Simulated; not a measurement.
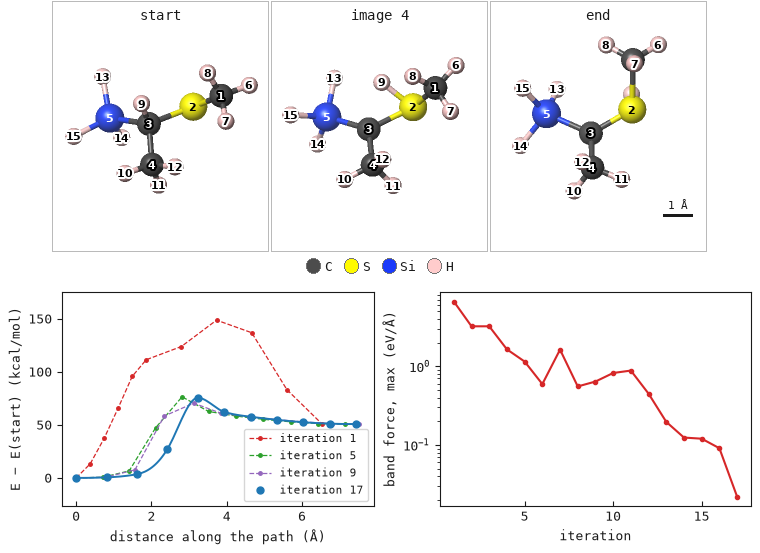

A search for the minimum-energy path of C3H10SSi by the nudged elastic band. Images are numbered from 0 (start) to 10 (end). The plot follows the band through its iterations. The picture is a ball-and-stick view, seen at a tilt.

These are results of RKS revPBE-D4/def2-SVP, not measurements. Set-up: 9 movable images; climbing image; force threshold 0.05 eV/Å; iteration limit 60; starting path through a guess of the saddle point.

Did the band converge, and can the barrier be trusted?

Answer. The result is final at these settings. The band converged in 17 iterations. The largest component of the band force went from 6.7 to 0.022 eV/Å. The climbing image converged on the top of the path. Its vibrational analysis gives one imaginary mode (1041i cm⁻¹), as a transition state must have. The first iteration put the highest image at 148.7 kcal/mol. Forward barrier 75.5 kcal/mol, backward barrier 24.8 kcal/mol, with image 4 at the top; the reaction energy is +50.7 kcal/mol.

The run took 7.8 min on 2 threads of Arm Neoverse V1, with other jobs on the host, peak memory 0.17 GiB.
